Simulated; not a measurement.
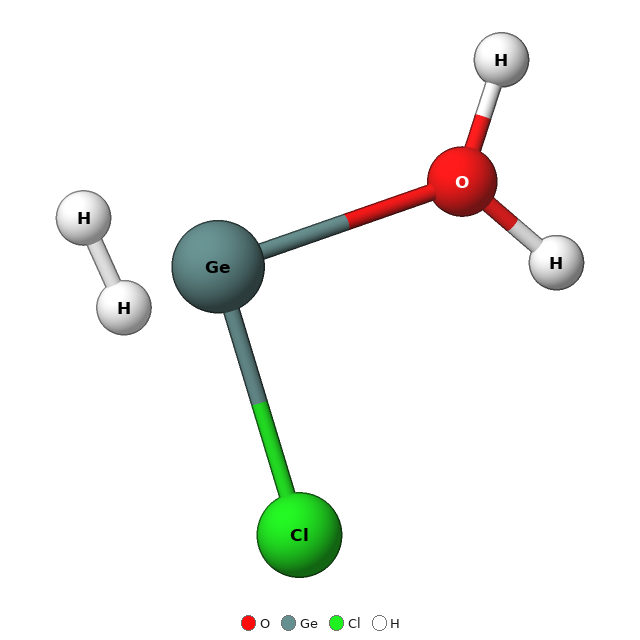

Charge +1, singlet. The computed structure is the end point of a PBE0-D4/def2-TZVP optimisation. No frequency run is at hand to confirm it as a minimum. Method: RKS PBE0-D4/def2-TZVPP.

Predict the main results.

The species is ClGeH4O(+).
- HOMO energy (Kohn–Sham orbital): −14.05 eV
- LUMO energy (Kohn–Sham orbital): −7.79 eV
- HOMO–LUMO gap: 6.26 eV
- dispersion correction: −9.4 kJ/mol

The PBE0-D4/def2-TZVPP run behind this (7 atoms in its input) took 3 s of wall time on 2 threads of Arm Neoverse V1. The host was shared with other jobs. The program was a development build.
